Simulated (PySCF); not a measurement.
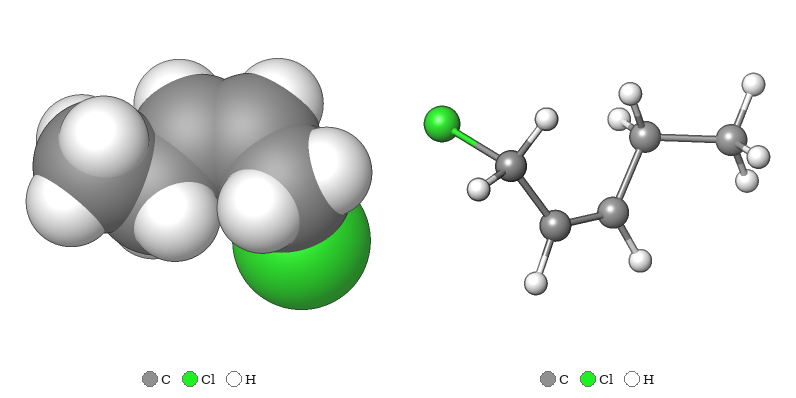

Two views of one molecule.

The geometry was computed by an optimisation with GFN2-xTB. No frequency run is at hand to confirm it as a minimum.

Describe the molecule.

It has 15 atoms: 5 carbon, 9 hydrogen and 1 chlorine (C5H9Cl). SMILES: `CC/C=C\CCl`. It has no ring. Among its groups: alkene, C–Cl bond. The point group is C1. Coordination: 3 C tetrahedral; 2 C trigonal planar.

The parts below concern this one geometry. Atoms keep their numbers from picture to picture.

**Shape**

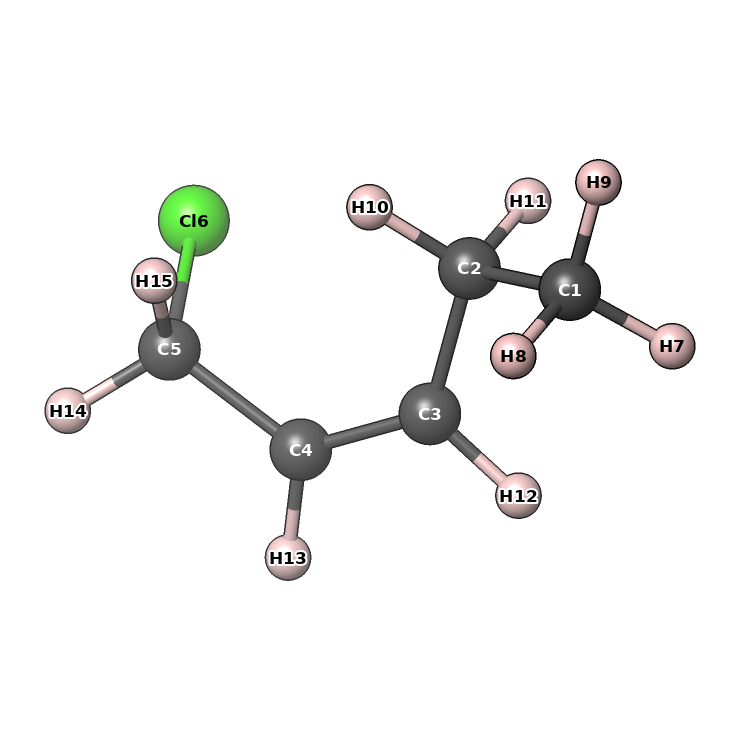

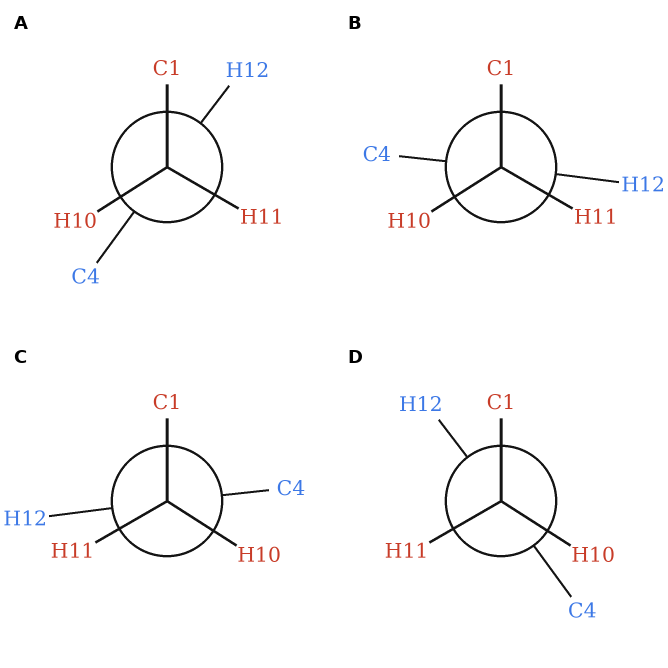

Distant atoms are faded towards the background colour. Bonds that would overlap in a projection are set slightly apart. No frequency run is at hand to confirm it as a minimum.

Question: Which Newman projection shows the view along C2–C3, with C2 in front?

Answer: D. The torsion angle C1–C2–C3–C4 is 144°, anticlinal.

**Dipole moment**

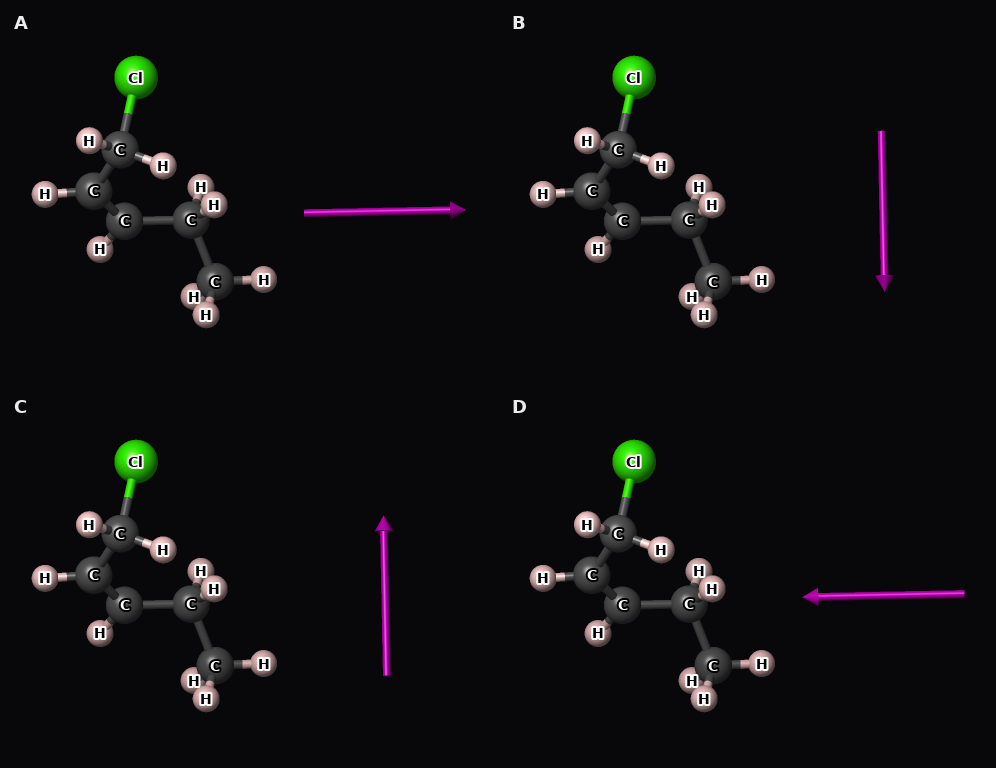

The same molecule four times, each with an arrow. No frequency run is at hand to confirm it as a minimum. Method: CAM-B3LYP/def2-SVPD, gas phase (PySCF 2.14.0).

Question: Which arrow points along the dipole moment, from the negative to the positive end?

Answer: B. The dipole moment is 2.06 D.

**Polarisability**

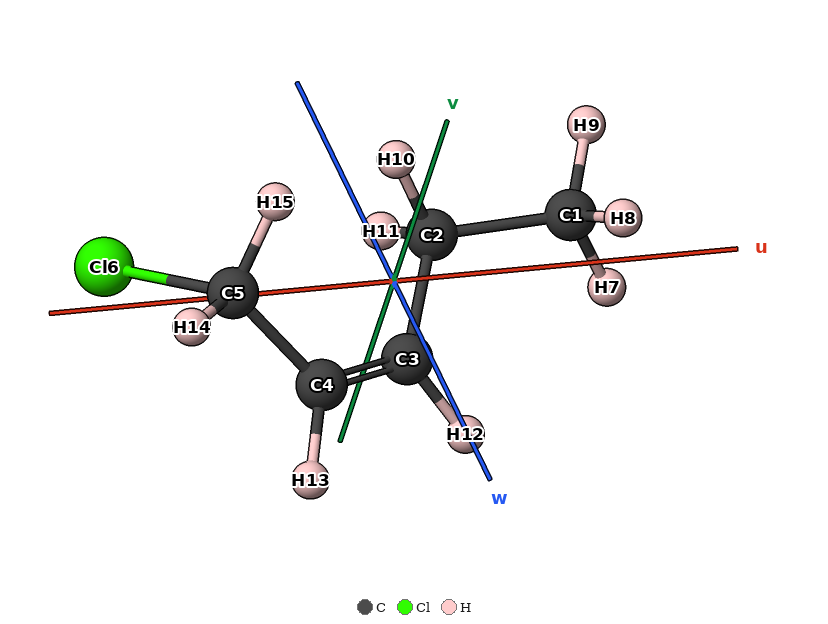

The lines u, v and w are the principal axes of the static dipole polarisability. No frequency run is at hand to confirm it as a minimum. Level of theory: CAM-B3LYP/def2-SVPD (PySCF 2.14.0).

Question: Along which axis is the molecule most polarisable, and along which least?

Answer: Most along u (close to the long direction C1···Cl6), least along v.

Question: Give the three principal values.

Answer: u 95.7, v 62.6, w 71.4 bohr³; mean 76.6, anisotropy 29.8 bohr³.

**Excitation**

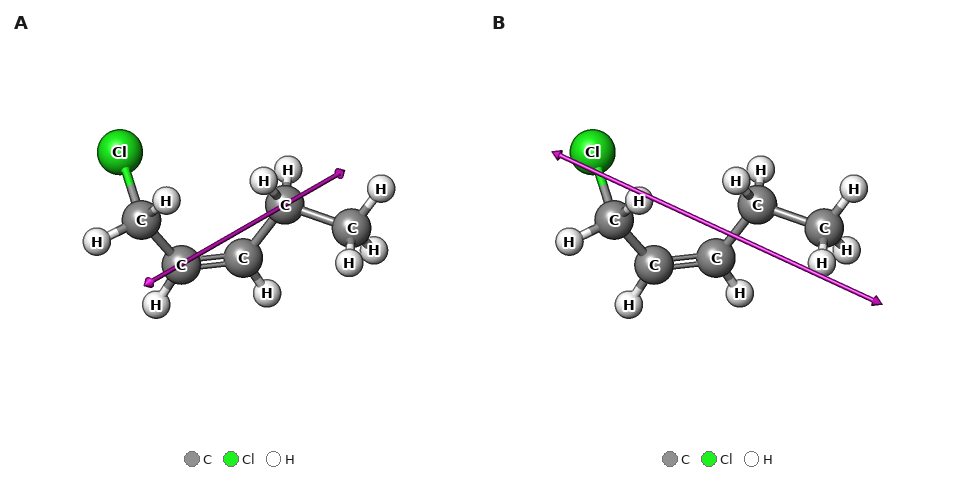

The double arrows show the directions of two transition dipoles from the ground state (lengths mean nothing). No frequency run is at hand to confirm it as a minimum. Method: TDDFT CAM-B3LYP/def2-SVPD, vertical, gas phase, core orbitals frozen in the response (PySCF 2.14.0).

Question: One belongs to singlet state 4 and one to singlet state 5. Which is which?

Answer: A: state 5, 7.58 eV (164 nm), oscillator strength 0.022, mainly HOMO → LUMO+3 (weight 0.77).
B: state 4, 7.16 eV (173 nm), oscillator strength 0.045, mainly HOMO → LUMO+1 (weight 0.79).

Cost: the TDDFT CAM-B3LYP/def2-SVPD run behind this (15 atoms in its input) took 20 s (wall time) on one thread (processor not recorded).
